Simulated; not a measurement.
## Electronic structure of SnO (slab) in real space

Input file:

```
crystal:
  lattice:
    - [4.7229721006, 0.0, 0.0]
    - [0.0, 4.7229721006, 0.0]
    - [0.0, 0.0, 18.9549999963]
  atoms:
    - { symbol: Sn, position: [0.0, 0.0, 0.2565945661] }
    - { symbol: Sn, position: [0.5, 0.5, 0.2565945661] }
    - { symbol: O, position: [0.0, 0.5, 0.2757847533] }
    - { symbol: O, position: [0.5, 0.0, 0.2374043788] }
    - { symbol: Sn, position: [0.8, 1.0, 0.4506067] }
    - { symbol: Sn, position: [0.3, 0.5, 0.4506067] }
    - { symbol: O, position: [0.8, 0.5, 0.4697968873] }
    - { symbol: O, position: [0.3, 1.0, 0.4314165128] }
basis:
  ecutwfc: 420
kpoints:
  mp_grid: { grid: [7, 7, 1] }
hamiltonian:
  xc: pbe
  pseudopotentials: { kind: paw, paw: { folder: soft_1 } }
  dispersion: d3bj
scf:
  occupations: { method: gaussian, width: 0.05 }
output:
  forces: true
  eigenvalues: true
  write_density: true
  write_potential: true
  elf: true
  volumetric_format: npy
efield:
  axis: 3
  dipole_correction: true
  ramp_width: 0.04
```

Launched as:

```sh
dft run input.yaml --threads 1 --pin off --max-ram 3072MiB --backend cpu --events-out ev --progress --plain --runs-dir out
```

A point of a scan over the structure, not its minimum; not relaxed (largest force 0.5 eV/Å); PAW files of the earlier set (soft_1).

Method: DFT PBE+D3(BJ), scalar-relativistic, plane waves, PAW.

The density is the valence pseudo-density of a PAW calculation; it isn't the true density close to the nuclei.

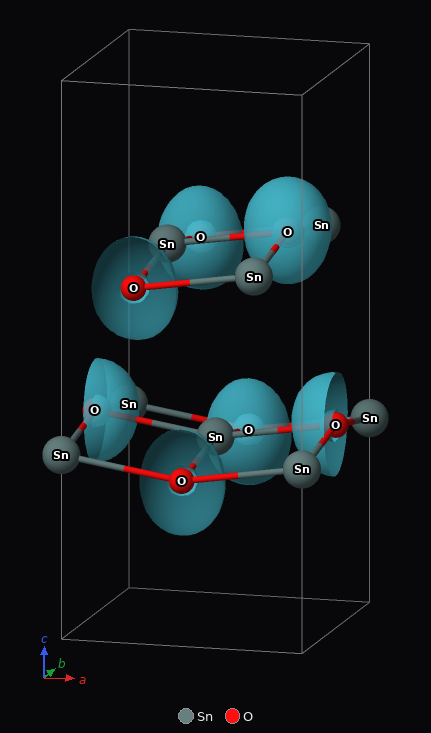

Figure 1. Isosurface of the electron localisation function at 0.65 (cyan), seen slightly off an axis. Only the valence region is drawn (cores and ρ < 0.01 e/Å³ removed). Sticks mark near contacts.

> Describe the localisation domains.

The ELF exceeds this value in four regions wrapped around O (the valence shell of each), counted in one cell of 8 atoms. Counts are for one cell; the picture repeats the cell along the surface. Profiles from the grid: Sn–O (2.39 Å): the ELF is about 0.20 at the midpoint; no shared electron pair shows on this line.

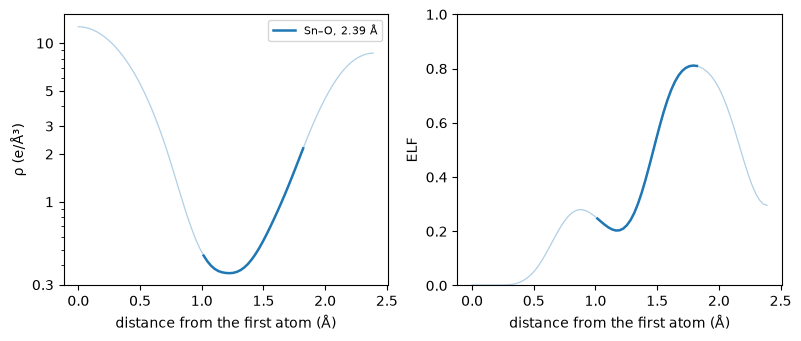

Figure 2. Valence electron density and ELF along straight lines between neighbouring atoms. Thin, pale parts lie inside the atomic spheres.

> What can be read from the curves?

Sn–O (2.39 Å): the density is about 0.36 e/Å³ at the midpoint; the ELF is about 0.20 at the midpoint: no localised pair shows between them.

The PBE+D3(BJ) single point behind this (8 atoms in its input) took 47 s (wall time) on one thread of Arm Neoverse V1, with a peak memory of 0.58 GiB. The host was shared, and the program was a development build.
